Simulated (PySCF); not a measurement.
Input file:

```
{"job": {"kind": "epr", "basis": "pcH-1"}, "charge": 0, "multiplicity": 2}
C      0.633114    -0.692538     1.516931
C      0.731473     0.323077     0.460993
C      1.982654     0.127051    -0.406535
F      0.864482     1.579724     1.066211
C     -0.556077     0.425581    -0.418293
C     -0.790957    -0.828367    -1.251759
C     -1.767922     0.716613     0.464382
H      0.430289    -0.398458     2.526281
H      0.782363    -1.726155     1.282821
H      1.976918     0.826279    -1.239105
H      2.028850    -0.889422    -0.781701
H      2.862836     0.317953     0.202877
H     -0.399323     1.278431    -1.088017
H     -1.705553    -0.710701    -1.829142
H     -0.904366    -1.699022    -0.610693
H      0.025302    -1.007312    -1.945884
H     -1.583912     1.588373     1.086976
H     -2.641564     0.911879    -0.153460
H     -1.978412    -0.133735     1.109654
```

Run with:

```sh
OMP_NUM_THREADS=1 python probes_run.py task.json out
```

Geometry: GFN2-xTB.

Level of theory: UKS B3LYP, pcH-1 on C F H, non-relativistic, mean-field spin-orbit, GIAO (PySCF 2.14.0, density-fitted response routines).

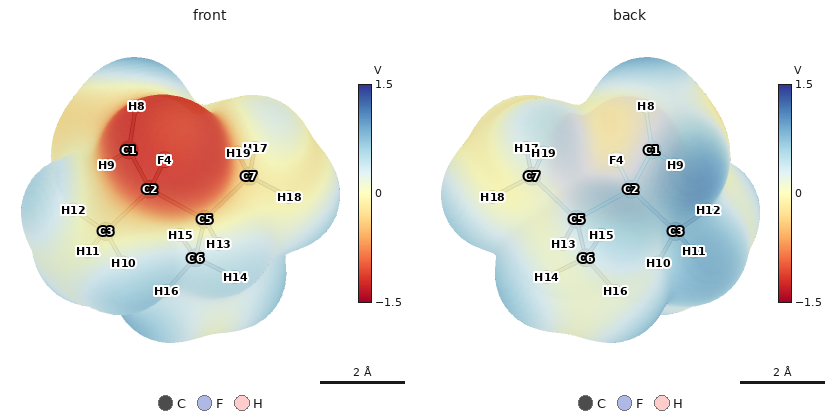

C6H12F (doublet). The molecular electrostatic potential painted on the density surface at 0.002 e/bohr³, seen from the front and from behind; the colour scale runs from red (negative) to blue (positive).

### Describe the electrostatic potential map.

The most negative region (about −1.2 V) lies over F4, the most positive (about +1.0 V) over H9.

Time and hardware: the PySCF run behind this (19 atoms in its input) needed 86 s (wall time) on one thread of Arm Neoverse V2, with a peak memory of 0.97 GiB. The host was shared with other jobs, which can slow a run.
